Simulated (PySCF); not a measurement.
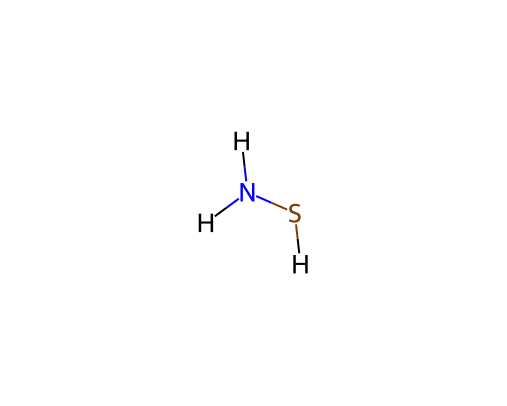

Simulated data, not a measurement (program: PySCF).

2D structure.

Write the SMILES.

Answer. NS

Give the formula, hydrogens included.

Answer. H3NS.

An optimisation with PBE0-D3(BJ)/def2-SVP gave a structure of which point group?

Answer. Cs.

Timing: the PBE0-D3(BJ)/def2-SVP geometry optimisation behind this (5 atoms in its input) took 3.9 s (wall time) on one thread (processor not recorded).
